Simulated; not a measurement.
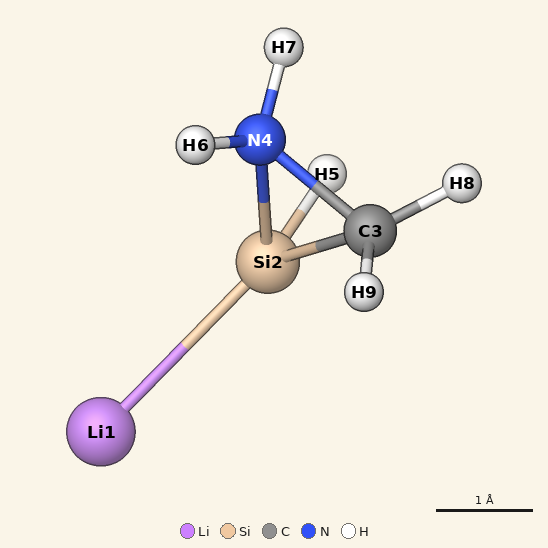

Orthographic view with a scale bar. The species has charge +1 and is a spin singlet. The geometry was computed by an optimisation with PBE0-D4/def2-TZVP. No frequency run is at hand to confirm it as a minimum.

Give an XYZ file in the frame of the picture: x to the right, y up, z towards the viewer, origin at the mean of the atomic positions.

```xyz
9
CH5LiNSi
Li  -2.00  -2.30  -1.43
Si  -0.26  -0.52  -0.96
C    0.81  -0.20   0.54
N   -0.34   0.75   0.46
H    0.36   0.39  -1.97
H   -1.01   0.70   1.21
H   -0.09   1.72   0.27
H    1.77   0.30   0.46
H    0.75  -0.84   1.42
```

Run time: the PBE0-D4/def2-TZVP run behind this (9 atoms in its input) needed 23 s of wall time on 2 threads of Arm Neoverse V2. The host was shared, so the time is rough. The program was a development build.
